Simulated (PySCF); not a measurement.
# C4H4CeS8 (Ce(HCS2)4): the cost of one run

Method: TPSS, Ce lcecp-2-SVP with ECP46, S def2-SVP, C def2-SVP, H def2-SVP; scalar-relativistic core potentials, no spin–orbit coupling; program: PySCF 2.14.0.

3 further runs of the same task are left out: 2 for a known fault of the program, 1 that didn't finish.

### 1 Starting geometry

17 atoms, charge 0, spin multiplicity 1.

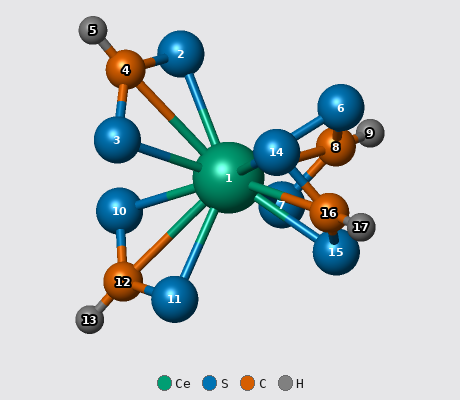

The structure; cerium teal, sulfur blue, carbon orange, hydrogen grey; atoms are numbered from 1 in the order of the file.

As a file:

```
Ce    0.0000    0.0000    0.0000
S     1.0617    0.4945    2.5772
S     2.3026    1.6809    0.0975
C     2.1780    1.5017    1.7728
H     2.8706    2.0845    2.4036
S    -2.3026   -0.0975    1.6809
S    -1.0617   -2.5772    0.4945
C    -2.1780   -1.7727    1.5017
H    -2.8706   -2.4035    2.0845
S     2.3026   -1.6809   -0.0975
S     1.0617   -0.4945   -2.5772
C     2.1780   -1.5017   -1.7728
H     2.8706   -2.0845   -2.4036
S    -1.0617    2.5772   -0.4945
S    -2.3026    0.0975   -1.6809
C    -2.1780    1.7727   -1.5017
H    -2.8706    2.4035   -2.0845
```

Formal oxidation states: Ce +4. Ligands: HCS2 is dithioformate. The 4f shell is empty and lies in the core potential. An earlier session relaxed this geometry at TPSS, Ce lcecp-2-SVP with ECP46, S def2-SVP, C def2-SVP, H def2-SVP (singlet, point group S4).

Its energy there is -3378.280565 Eh.

### 2 Atoms moved at random, σ = 0.15 Å

File run.py (the lines that set the calculation):

```python
mol = gto.M(atom='''
Ce    -0.04594     0.15114    -0.09833
S      1.28452     0.53631     2.77898
S      2.05615     1.75476     0.06369
C      1.98135     1.49807     1.76772
H      2.96458     2.09336     2.56069
S     -2.23180    -0.29059     1.66064
S     -0.99397    -2.38629     0.64052
C     -2.17738    -1.97659     1.32614
H     -2.44339    -2.52952     1.80373
S      2.16765    -1.67612    -0.10490
S      1.02713    -0.56437    -2.57884
C      2.03400    -1.25663    -1.80690
H      3.03351    -2.06880    -2.26916
S     -1.23105     2.51719    -0.46255
S     -2.29917     0.22179    -1.76520
C     -2.25311     1.84265    -1.57923
H     -2.87310     2.13363    -1.93698''',
    basis={'Ce': 'lcecp-2-SVP', 'S': 'def2-SVP', 'C': 'def2-SVP', 'H': 'def2-SVP'},
    ecp={'Ce': 'lcecp-2-SVP'},
    charge=0, spin=0)
mf = dft.RKS(mol, xc='TPSS')
mf.grids.atom_grid = (50, 194)  # f atoms: unpruned, at least (60, 302)
mf = mf.density_fit()  # fitting sets: Ce AutoAux, S def2-universal-JKFIT, C def2-universal-JKFIT, H def2-universal-JKFIT
mf.conv_tol = 1e-08; mf.max_cycle = 55
mf.kernel(dm0)  # dm0: the density of the relaxed state
```

Run with:

```bash
$ OMP_NUM_THREADS=4 python run.py
```

**Question.** How long does this run take on 4 threads of Arm Neoverse N1, shared host?

About 57 s.
